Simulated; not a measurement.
# Run report: Ga₄₆NaN₄₈ (charge −1), single-point calculation (part 1 of 2)

- system: Ga₄₆NaN₄₈ (defect cell, 95 atoms in the cell, total charge −1)
- method: DFT, r2SCAN, PAW, plane waves

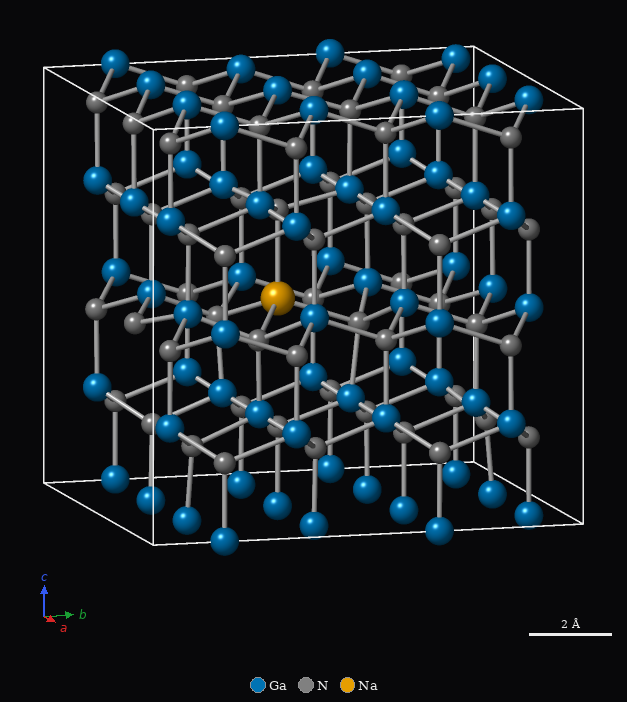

Figure 1. The structure (ball-and-stick view of the cell of the calculation, seen slightly off an axis). An atom can appear more than once, as a periodic image. Near neighbours in the periodic cell (some may lie outside the picture): Ga has 4 N at 1.87 to 1.99 Å; N has 4 Ga at 1.92 to 1.99 Å; N has 3 Ga at 1.88 to 1.90 Å; N has 3 Ga at 1.87 to 1.89 Å and 1 Na at 2.19 to 2.21 Å; Na has 4 N at 2.19 to 2.21 Å.

The input
```yaml
crystal:
  lattice:
    - [9.548238, 0.000000, 0.000000]
    - [0.000000, 11.025355, 0.000000]
    - [0.000000, 0.000000, 10.371236]
  atoms:
    - { symbol: Ga, position: [0.168118, 0.081397, 0.251328] }
    - { symbol: Ga, position: [0.165658, 0.082979, 0.748791] }
    - { symbol: Ga, position: [0.000260, 0.333445, 0.250439] }
    - { symbol: Ga, position: [0.000203, 0.333377, 0.750045] }
    - { symbol: Ga, position: [0.499306, 0.083233, 0.745943] }
    - { symbol: Ga, position: [0.332833, 0.330533, 0.249454] }
    - { symbol: Ga, position: [0.333582, 0.333137, 0.750702] }
    - { symbol: Ga, position: [0.166241, 0.583546, 0.250720] }
    - { symbol: Ga, position: [0.167008, 0.583329, 0.749853] }
    - { symbol: Ga, position: [0.999649, 0.833108, 0.250046] }
    - { symbol: Ga, position: [0.999667, 0.832818, 0.750651] }
    - { symbol: Ga, position: [0.830872, 0.081878, 0.251674] }
    - { symbol: Ga, position: [0.833690, 0.083180, 0.749724] }
    - { symbol: Ga, position: [0.668469, 0.331426, 0.249254] }
    - { symbol: Ga, position: [0.666939, 0.333184, 0.751757] }
    - { symbol: Ga, position: [0.500106, 0.586487, 0.249317] }
    - { symbol: Ga, position: [0.499960, 0.583615, 0.751864] }
    - { symbol: Ga, position: [0.333357, 0.834933, 0.250482] }
    - { symbol: Ga, position: [0.332675, 0.833330, 0.748924] }
    - { symbol: Ga, position: [0.833928, 0.584282, 0.250978] }
    - { symbol: Ga, position: [0.832768, 0.583490, 0.749954] }
    - { symbol: Ga, position: [0.665615, 0.835918, 0.250885] }
    - { symbol: Ga, position: [0.666359, 0.833613, 0.749288] }
    - { symbol: Ga, position: [0.000086, 0.167808, 0.499109] }
    - { symbol: Ga, position: [0.999306, 0.166191, 0.000463] }
    - { symbol: Ga, position: [0.331503, 0.166018, 0.496285] }
    - { symbol: Ga, position: [0.332773, 0.164219, 0.999584] }
    - { symbol: Ga, position: [0.167355, 0.417698, 0.500560] }
    - { symbol: Ga, position: [0.166284, 0.416221, 0.000016] }
    - { symbol: Ga, position: [0.999880, 0.666423, 0.500557] }
    - { symbol: Ga, position: [0.999678, 0.665817, 0.000231] }
    - { symbol: Ga, position: [0.667665, 0.165366, 0.498240] }
    - { symbol: Ga, position: [0.664541, 0.163822, 0.000876] }
    - { symbol: Ga, position: [0.499654, 0.416560, 0.998648] }
    - { symbol: Ga, position: [0.333736, 0.668980, 0.499413] }
    - { symbol: Ga, position: [0.332318, 0.667832, 0.000209] }
    - { symbol: Ga, position: [0.164563, 0.916244, 0.500294] }
    - { symbol: Ga, position: [0.165889, 0.916381, 0.999495] }
    - { symbol: Ga, position: [0.833815, 0.417582, 0.500829] }
    - { symbol: Ga, position: [0.833594, 0.416362, 0.000654] }
    - { symbol: Ga, position: [0.665918, 0.669294, 0.499628] }
    - { symbol: Ga, position: [0.667065, 0.667945, 0.000445] }
    - { symbol: Ga, position: [0.499436, 0.917600, 0.496279] }
    - { symbol: Ga, position: [0.499111, 0.916612, 0.001065] }
    - { symbol: Ga, position: [0.834781, 0.916477, 0.500766] }
    - { symbol: Ga, position: [0.832951, 0.916381, 0.000068] }
    - { symbol: N, position: [0.999373, 0.166463, 0.188670] }
    - { symbol: N, position: [0.999671, 0.167122, 0.687512] }
    - { symbol: N, position: [0.315906, 0.171768, 0.180295] }
    - { symbol: N, position: [0.331264, 0.166751, 0.687958] }
    - { symbol: N, position: [0.164965, 0.418129, 0.187007] }
    - { symbol: N, position: [0.166487, 0.416996, 0.688875] }
    - { symbol: N, position: [0.000075, 0.666903, 0.188335] }
    - { symbol: N, position: [0.999912, 0.666521, 0.688659] }
    - { symbol: N, position: [0.681795, 0.171837, 0.181962] }
    - { symbol: N, position: [0.668198, 0.166810, 0.689499] }
    - { symbol: N, position: [0.500276, 0.417242, 0.189611] }
    - { symbol: N, position: [0.500715, 0.416723, 0.711628] }
    - { symbol: N, position: [0.330466, 0.666580, 0.187204] }
    - { symbol: N, position: [0.333107, 0.666776, 0.688275] }
    - { symbol: N, position: [0.165237, 0.915866, 0.187622] }
    - { symbol: N, position: [0.165391, 0.916130, 0.688026] }
    - { symbol: N, position: [0.835900, 0.419570, 0.187810] }
    - { symbol: N, position: [0.833948, 0.416994, 0.689207] }
    - { symbol: N, position: [0.669092, 0.667656, 0.187424] }
    - { symbol: N, position: [0.666774, 0.667053, 0.688520] }
    - { symbol: N, position: [0.499113, 0.901966, 0.182412] }
    - { symbol: N, position: [0.499598, 0.915392, 0.687523] }
    - { symbol: N, position: [0.833855, 0.916104, 0.188090] }
    - { symbol: N, position: [0.833924, 0.916382, 0.688568] }
    - { symbol: N, position: [0.163162, 0.080435, 0.438378] }
    - { symbol: N, position: [0.164244, 0.082001, 0.936167] }
    - { symbol: N, position: [0.000769, 0.334364, 0.438188] }
    - { symbol: N, position: [0.999714, 0.332716, 0.938193] }
    - { symbol: N, position: [0.500033, 0.084542, 0.454782] }
    - { symbol: N, position: [0.498757, 0.082135, 0.935354] }
    - { symbol: N, position: [0.312061, 0.323870, 0.430382] }
    - { symbol: N, position: [0.331792, 0.332151, 0.939988] }
    - { symbol: N, position: [0.166396, 0.584308, 0.438778] }
    - { symbol: N, position: [0.166221, 0.583105, 0.937827] }
    - { symbol: N, position: [0.999448, 0.831930, 0.438125] }
    - { symbol: N, position: [0.999228, 0.832299, 0.938575] }
    - { symbol: N, position: [0.836233, 0.081276, 0.438779] }
    - { symbol: N, position: [0.833552, 0.082247, 0.937445] }
    - { symbol: N, position: [0.690157, 0.322939, 0.430429] }
    - { symbol: N, position: [0.667815, 0.331732, 0.941385] }
    - { symbol: N, position: [0.500008, 0.605482, 0.430124] }
    - { symbol: N, position: [0.499611, 0.585491, 0.941677] }
    - { symbol: N, position: [0.330334, 0.836155, 0.438259] }
    - { symbol: N, position: [0.331535, 0.833680, 0.936350] }
    - { symbol: N, position: [0.833235, 0.584292, 0.439155] }
    - { symbol: N, position: [0.832932, 0.583068, 0.937954] }
    - { symbol: N, position: [0.669035, 0.836725, 0.438593] }
    - { symbol: N, position: [0.666913, 0.833892, 0.936806] }
    - { symbol: Na, position: [0.501035, 0.416862, 0.498126] }
  symmetry: { detect: false }
kpoints:
  mp_grid: { grid: [1, 1, 1], shift: [0.25, 0.25, 0.25] }
hamiltonian:
  xc: r2scan
total_charge: -1
scf:
  occupations: { method: fermi_dirac, width: 0.01 }
output:
  forces: true
  eigenvalues: true
  populations: true
  charged_corrections: { epsilon: 9.5 }
  eigenstates: { kpoints: [[0.25, 0.25, 0.25]], e_range: [-6.0, 6.0], localisation: true }
```

Launched with:
```bash
dft run in.yaml --threads 4 --pin off --max-ram 42750MiB --runs-dir r --events-out ev --progress --plain --backend cuda --devices 0, --max-vram 37GiB
```

Output
```
Pseudopotentials: kind: paw
Functional definition: r2SCAN
  parameter k0 = 0.174
  parameter k1 = 0.065
  parameter a1 = 4.9479
  exchange = r2scan_x(k0 = k0, k1 = k1, a1 = a1)
  correlation = r2scan_c
Crystal: 95 atoms, lattice volume = 1091.808 Å³
Basis set: ecut = 500 eV, 27775 PW (Γ), exchange–correlation on 288×324×320 points (64 copies of the dense FFT grid, shifted against one another)
Bands: 519, of which v1, the nominal top of the filled ones, is band 424 counted from 1 (423 counted from 0)
Symmetry: 1 space group operations
k-points: 1
Non-local potential: Ga, projectors of the file, l = 0: 2, l = 1: 2, l = 2: 3, l = 3: 1
Non-local potential: N, projectors of the file, l = 0: 2, l = 1: 2, l = 2: 1
Non-local potential: Na, projectors of the file, l = 0: 3, l = 1: 2, l = 2: 1
PAW form: soft (Blöchl's): semilocal exchange-correlation on the pseudo side does not see the compensation charge
PAW frozen core: Ga, regenerated for the run's functional (the file was generated under x = pbe(κ = 0.804, μ = 0.2195149727645171), c = pbe(β = 0.06672455060314922))
PAW frozen core: N, regenerated for the run's functional (the file was generated under x = pbe(κ = 0.804, μ = 0.2195149727645171), c = pbe(β = 0.06672455060314922))
PAW frozen core: Na, regenerated for the run's functional (the file was generated under x = pbe(κ = 0.804, μ = 0.2195149727645171), c = pbe(β = 0.06672455060314922))
PAW one-centre angular grid: Ga, 590 points (default); XC on 160 Gauss nodes
PAW one-centre angular grid: N, 302 points (default); XC on 160 Gauss nodes
PAW one-centre angular grid: Na, 302 points (default); XC on 339 of its mesh's 2595 points in the sphere
Initial density: superposition of atomic densities (neutral atoms scaled as one to the charged cell's electrons: chi_scale 0, normalization atom), corrected by the library's trained network
Initial wavefunctions: pseudopotential atomic-orbital guess
Functional: x = r2scan, c = r2scan; τ floored in thin density (d = 2e-4 eV/Å³)
SCF iter   1: F=—  HF=-194350.240129 eV  |F-HF|=—  |Δ(HF+E_count)|=         —  Δρ=1.27e-2  dr2=2.98e0  dr2_τ=4.64e0  ethr=1.77e-3  ⟨swp⟩=6.0  Hψ=2207  notcnv=0
preconditioner: auto → LDOS  [insulator: Δε(μ)=0.050 eV  Ē_g=17.500 eV  σ=0.010 eV  W_gap=0.85  n_scr=330 (ndim 8)  ℏωp=32.7 eV  f_vac=0.016  D(μ)=27.90/eV (n_scr^D=186)  ε∞_Penn≈4.5  β→1.0]
SCF iter   2: F=—  HF=-194352.002429 eV  |F-HF|=—  |Δ(HF+E_count)|=    1.76e0  Δρ=1.04e-2  dr2=2.04e0  dr2_τ=1.05e-1  ethr=3.51e-4  ⟨swp⟩=3.0  Hψ=1028  notcnv=0  defer=88
SCF iter   3: F=—  HF=-194351.666152 eV  |F-HF|=—  |Δ(HF+E_count)|=   3.36e-1  Δρ=6.35e-3  dr2=7.46e-1  dr2_τ=2.24e-2  ethr=2.41e-4  ⟨swp⟩=2.0  Hψ=810  notcnv=0  defer=88
SCF iter   4: F=—  HF=-194351.628502 eV  |F-HF|=—  |Δ(HF+E_count)|=   3.77e-2  Δρ=3.41e-3  dr2=2.22e-1  dr2_τ=8.39e-3  ethr=8.80e-5  ⟨swp⟩=2.0  Hψ=436  notcnv=0  defer=88
SCF iter   5: F=—  HF=-194351.616594 eV  |F-HF|=—  |Δ(HF+E_count)|=   1.19e-2  Δρ=2.48e-3  dr2=9.84e-2  dr2_τ=1.89e-3  ethr=2.62e-5  ⟨swp⟩=2.0  Hψ=449  notcnv=0  defer=88
SCF iter   6: F=—  HF=-194351.610648 eV  |F-HF|=—  |Δ(HF+E_count)|=   5.95e-3  Δρ=1.76e-3  dr2=4.82e-2  dr2_τ=1.33e-3  ethr=1.16e-5  ⟨swp⟩=2.0  Hψ=602  notcnv=0  defer=88
SCF iter   7: F=—  HF=-194351.606938 eV  |F-HF|=—  |Δ(HF+E_count)|=   3.71e-3  Δρ=9.81e-4  dr2=1.32e-2  dr2_τ=2.98e-4  ethr=5.69e-6  ⟨swp⟩=2.0  Hψ=804  notcnv=0  defer=88
SCF iter   8: F=—  HF=-194351.607290 eV  |F-HF|=—  |Δ(HF+E_count)|=   3.52e-4  Δρ=6.02e-4  dr2=5.61e-3  dr2_τ=1.45e-4  ethr=1.55e-6  ⟨swp⟩=2.0  Hψ=494  notcnv=0  defer=88
SCF iter   9: F=—  HF=-194351.608144 eV  |F-HF|=—  |Δ(HF+E_count)|=   8.54e-4  Δρ=3.51e-4  dr2=1.64e-3  dr2_τ=6.11e-5  ethr=6.62e-7  ⟨swp⟩=3.0  Hψ=808  notcnv=0  defer=88
SCF iter  10: F=—  HF=-194351.605065 eV  |F-HF|=—  |Δ(HF+E_count)|=   3.08e-3  Δρ=2.56e-4  dr2=9.39e-4  dr2_τ=1.76e-5  ethr=1.94e-7  ⟨swp⟩=2.0  Hψ=803  notcnv=0  defer=88
SCF iter  11: F=—  HF=-194351.606071 eV  |F-HF|=—  |Δ(HF+E_count)|=   1.01e-3  Δρ=1.54e-4  dr2=3.45e-4  dr2_τ=1.12e-5  ethr=1.11e-7  ⟨swp⟩=3.0  Hψ=803  notcnv=0  defer=88
SCF iter  12: F=—  HF=-194351.605000 eV  |F-HF|=—  |Δ(HF+E_count)|=   1.07e-3  Δρ=8.89e-5  dr2=1.04e-4  dr2_τ=2.56e-6  ethr=4.06e-8  ⟨swp⟩=2.0  Hψ=803  notcnv=0  defer=88
SCF iter  13: F=—  HF=-194351.607267 eV  |F-HF|=—  |Δ(HF+E_count)|=   2.27e-3  Δρ=4.23e-5  dr2=2.06e-5  dr2_τ=6.29e-7  ethr=1.23e-8  ⟨swp⟩=3.0  Hψ=867  notcnv=0  defer=88
SCF iter  14: F=—  HF=-194351.607268 eV  |F-HF|=—  |Δ(HF+E_count)|=   9.27e-7  Δρ=2.14e-5  dr2=5.74e-6  dr2_τ=2.12e-7  ethr=2.43e-9  ⟨swp⟩=3.0  Hψ=860  notcnv=0  defer=88
SCF iter  15: F=—  HF=-194351.607268 eV  |F-HF|=—  |Δ(HF+E_count)|=   4.14e-8  Δρ=1.07e-5  dr2=1.55e-6  dr2_τ=4.74e-8  ethr=6.77e-10  ⟨swp⟩=2.0  Hψ=803  notcnv=0  defer=88
SCF iter  16: F=—  HF=-194351.607268 eV  |F-HF|=—  |Δ(HF+E_count)|=   1.80e-7  Δρ=5.92e-6  dr2=4.88e-7  dr2_τ=1.81e-8  ethr=1.83e-10  ⟨swp⟩=2.0  Hψ=803  notcnv=0  defer=88
SCF iter  17: F=—  HF=-194351.607268 eV  |F-HF|=—  |Δ(HF+E_count)|=   1.64e-8  Δρ=3.67e-6  dr2=1.95e-7  dr2_τ=3.30e-9  ethr=5.76e-11  ⟨swp⟩=2.0  Hψ=808  notcnv=0  defer=88
SCF iter  18: F=-194351.607268 eV  HF=-194351.607268 eV  |F-HF|=7.50e-8  |Δ(HF+E_count)|=   2.21e-9  Δρ=2.39e-6  dr2=8.58e-8  dr2_τ=2.53e-9  ethr=1.18e-11  ⟨swp⟩=10.0  Hψ=2264  notcnv=0
SCF 1 converged in 18 iterations: F = -194351.607268 eV  dr2 = 8.58e-8
  greatest PAW one-centre occupation: 1.000 electrons in one spin orbital (limit 2), on the Na atom at site 94 (counted from 0), in its partial waves of l = 0
```

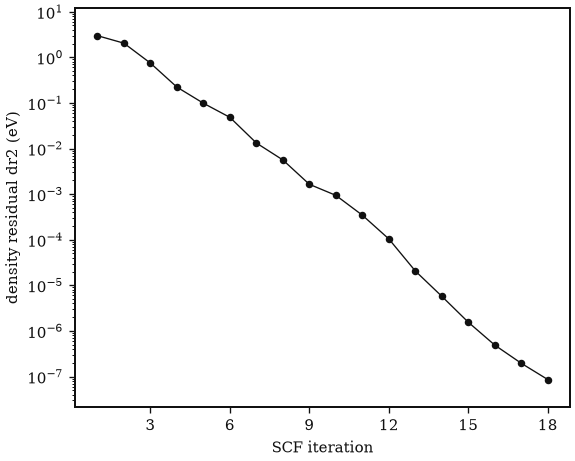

Figure 2. Convergence of the self-consistent field: density residual dr2 against the SCF iteration. The residual falls at every step.

```
NSCF: frozen V_eff on 1 k-points
SCF converged after 18 iterations
Free energy (F): -194351.607268 eV
Harris-Foulkes:  -194351.607268 eV  (|F-HF|=7.50e-8)
Internal energy: -194351.596733 eV  (E = F + TS)
E sigma→0 (E₀):  -194351.602000 eV
Entropy (-TS):   -0.010535 eV (-0.111 meV/atom)
Fermi energy:    9.244742 eV
```

The r2SCAN single point behind this (95 atoms in its input) took 12 s of wall time on one NVIDIA H100 GPU, with 4 threads of AMD EPYC 7R13. The host was shared with other jobs. The program was a development build.
